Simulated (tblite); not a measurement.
Frequency calculation of CH$_{12}$O$_{2}$Si$_{5}$

CH$_{12}$O$_{2}$Si$_{5}$, computed with GFN2-xTB harmonic vibrations, gas phase (tblite 0.8.0).

It belongs to a series of runs on one base structure; here: constitutional isomer.

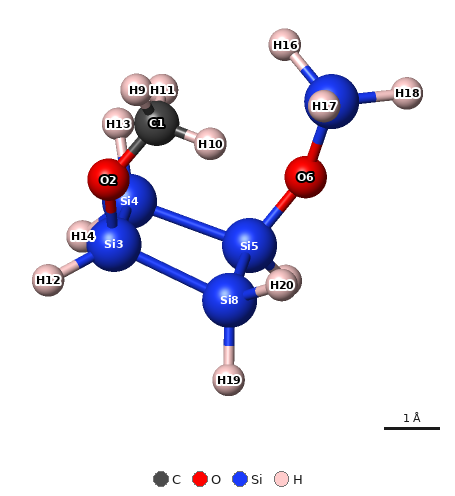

Figure 1. The structure as given in the input (ball-and-stick view, seen at a tilt; atoms are numbered from 1 in the order of the input). Bond lengths as drawn: C–H 1.09 Å, C–O 1.39 Å, H–Si 1.46 to 1.48 Å, O–Si 1.61 to 1.65 Å and Si–Si 2.36 to 2.38 Å.

**The input**
```
{"job": {"kind": "ir", "xc": "GFN2-xTB", "basis": "xTB"}, "charge": 0, "multiplicity": 1}
C     -1.972899     1.474666    -0.055359
O     -2.546807     0.213556    -0.064607
Si    -1.773343    -1.233480    -0.090166
Si    -0.188397    -1.432530    -1.850754
Si     1.545827    -1.332333    -0.246766
O      2.235980     0.164161    -0.287093
Si     2.217564     1.767745    -0.396702
Si    -0.027424    -1.393033     1.516641
H     -2.772670     2.216566    -0.048006
H     -1.350857     1.614609     0.834232
H     -1.347851     1.631765    -0.940475
H     -3.019372    -2.001945    -0.030981
H     -0.192690    -0.432759    -2.937678
H     -0.258417    -2.702927    -2.593461
H      2.774991    -2.138323    -0.293005
H      1.848656     2.116816    -1.769291
H      1.213445     2.279198     0.540652
H      3.566914     2.193883    -0.046118
H     -0.019716    -2.637113     2.305850
H      0.061918    -0.357843     2.566028
```

The first line tells a small driver script what to run in tblite; the rest is the geometry in Å.

Launch command:
```bash
OMP_NUM_THREADS=1 python <driver script> task.json out
```

**The program's output**
```
mode    cm-1     km/mol
  1     -17.3      0.07
  2      39.6      0.05
  3      54.1      0.84
  4      74.9      0.83
  5      79.3      0.07
  6     104.7      1.21
  7     117.1      3.63
  8     151.2      7.62
  9     155.7      4.62
 10     194.7     11.59
 11     241.0      9.96
 12     271.7     19.56
 13     286.2      0.41
 14     340.9      9.66
 15     350.0      1.96
 16     353.3     27.74
 17     362.0      5.60
 18     377.9      0.70
 19     399.9      2.60
 20     445.9      0.34
 21     472.3      9.16
 22     544.9    261.85
 23     545.8     41.67
 24     561.1      4.98
 25     605.1    236.50
 26     607.0    216.58
 27     615.2    291.38
 28     694.2     22.28
 29     699.9    145.46
 30     754.2    160.89
 31     772.1    132.77
 32     796.2    243.57
 33     818.9    549.96
 34     826.4    351.07
 35     843.8     40.96
 36    1063.4    474.82
 37    1137.9     57.56
 38    1139.9     81.52
 39    1156.4    100.29
 40    1424.6      1.85
 41    1489.7      4.35
 42    1490.5      4.60
 43    2113.2    119.14
 44    2117.4    356.76
 45    2139.4    340.14
 46    2147.6    239.03
 47    2152.7    548.38
 48    2205.5    416.72
 49    2221.9    334.32
 50    2250.1    224.90
 51    2299.9    277.42
 52    2922.9     36.70
 53    2939.1     32.17
 54    2990.9     31.33
```

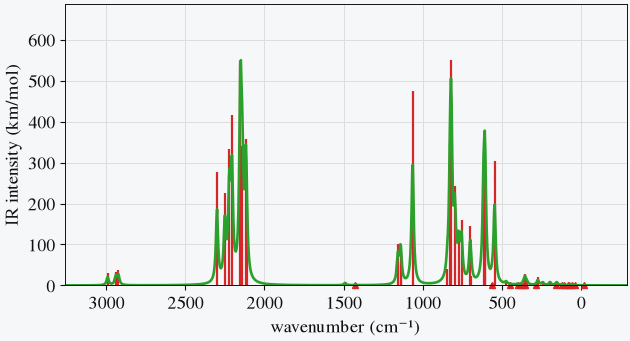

Figure 2. Harmonic infrared spectrum, unscaled: sticks (degenerate modes added up, dark ones marked on the axis) with a Lorentzian envelope of 16 cm⁻¹ full width, scaled to the tallest stick; imaginary modes are drawn at negative wavenumbers. 54 modes from 17i to 2991 cm⁻¹, 1 imaginary beyond 8i (17i cm⁻¹): not a clean minimum; so soft a mode can be a shallow saddle, an incomplete relaxation or noise of the force constants. The strongest line is at 819 cm⁻¹ (550 km/mol).

**Summary**

```csv
quantity,value
outcome,converged
total energy,−683.9175 eV
zero-point energy,74.2800 kcal/mol
hardware,"1 CPU thread, shared host"
wall time,3.4 s
peak memory,0.18 GiB
```

Hardware: one thread of Intel Xeon at 2.7 GHz. The machine was shared with other jobs.
